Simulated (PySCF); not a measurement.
## A study: C₆H₄S₂, SMILES `c1csc2ccsc12`

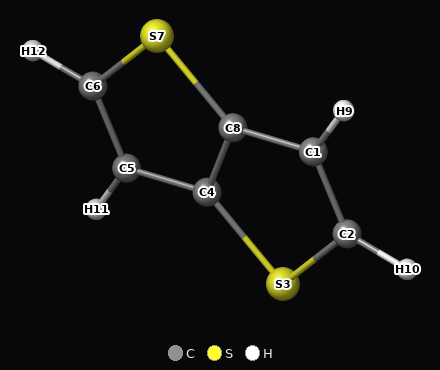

The molecule, with its atoms numbered as below. No frequency check shows the geometry to be a minimum.

Cartesian coordinates (Å):

```
C1      -0.8960   -1.5684    0.0000
C2      -2.0785   -0.9035    0.0000
S3      -1.9106    0.8209    0.0000
C4      -0.1898    0.6681    0.0000
C5       0.8960    1.5684    0.0000
C6       2.0785    0.9035    0.0000
S7       1.9106   -0.8209    0.0000
C8       0.1898   -0.6681    0.0000
H9      -0.8001   -2.6382    0.0000
H10     -3.0662   -1.3199    0.0000
H11      0.8001    2.6382    0.0000
H12      3.0662    1.3199    0.0000
```

Part 1: In an electric field

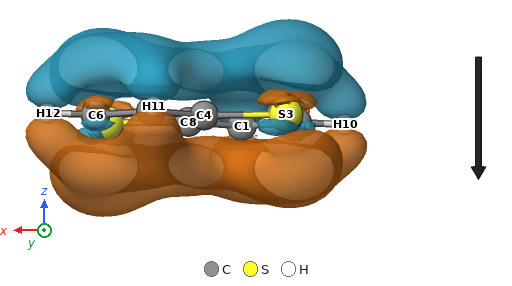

Change of the electron density in a uniform field of 0.21 V/Å along −z (arrow), surfaces at ±0.0008 e/Å³ (light blue: gain, orange: loss).

Method: PBE/def2-SVPD; geometry: GFN2-xTB; program: PySCF.

Question: What dipole is induced, and what polarisability does it imply?

Answer: The induced dipole is 0.64 D (along the field); α along this axis, from the fields in both directions, is 63 bohr³ (9.3 Å³).

Question: Which atoms gain and lose the most charge?

Answer: Hardly any: no atom's Hirshfeld charge changes by as much as 0.002 e. The density shifts from one side of each atom to the other; 0.059 electrons are displaced in all.

Part 2: Magnetic shielding

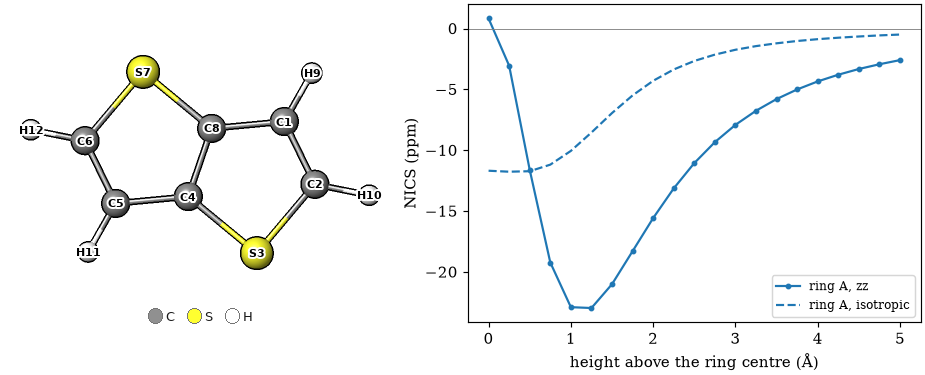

GIAO NICS scans along the ring normals; ring A: 5-membered ring C1/C2/S3/C4/C8.

Computed with PySCF, B3LYP/def2-SVP, geometry: GFN2-xTB.

Question: Read the scans.

Answer: Ring A is strongly diatropic (aromatic): NICSzz reaches −23.0 ppm at 1.25 Å; NICS(0) = −11.7, NICS(1) = −10.1, NICS(1)zz = −22.9 ppm.

Part 3: The π system

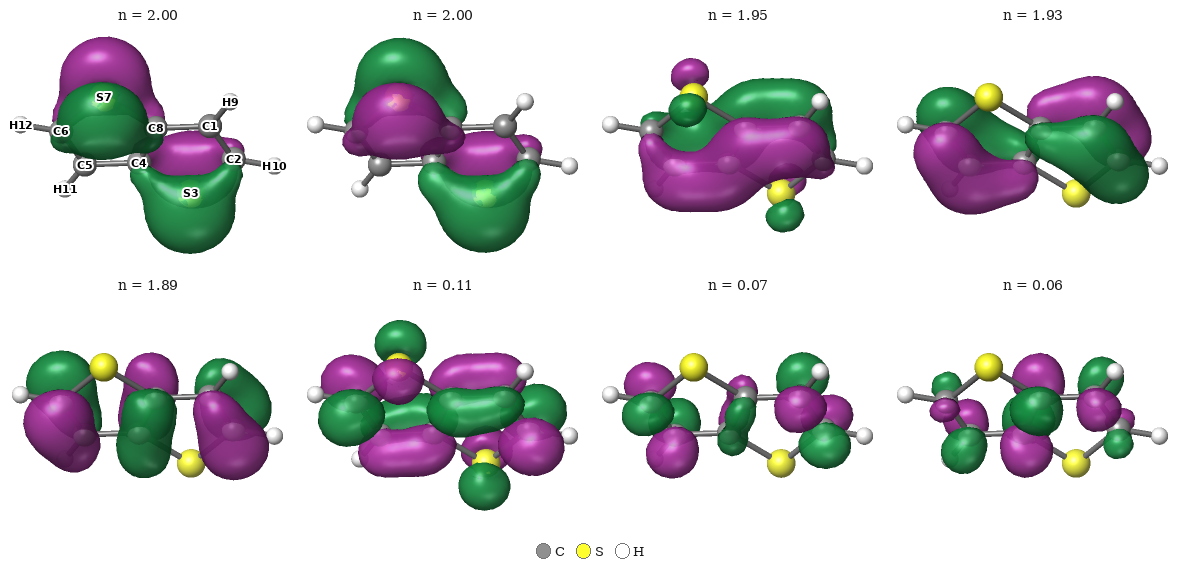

Natural orbitals of the π active space, CASSCF(10,8), singlet state, in order of falling occupation.

PySCF calculation, 6-31G* basis, gas phase; geometry: GFN2-xTB.

Question: How multiconfigurational is the state?

Answer: The leading determinant weighs 0.89; the effective number of unpaired electrons, Σ n²(2−n)², is 0.14; the most occupied of the weakly occupied orbitals holds 0.11 e, as in an ordinary closed-shell π system. The active space lowers the energy by 2.08 eV against Hartree–Fock.

Question: Where does the lowest triplet lie relative to the singlet, at this geometry and within this active space?

Answer: 3.69 eV above it by strongly contracted NEVPT2 (+3.28 eV by CASSCF); a small basis tends to put such gaps a few tenths of an eV too high. This is a vertical energy for π states alone; a state that uses lone pairs or σ orbitals may lie lower.

Time and hardware: 3 timed runs behind this (inputs of 12 atoms) took 32 to 67 s of wall time each, on one thread of Intel Xeon 6975P-C (Granite Rapids). The hosts were shared, so the times are rough.
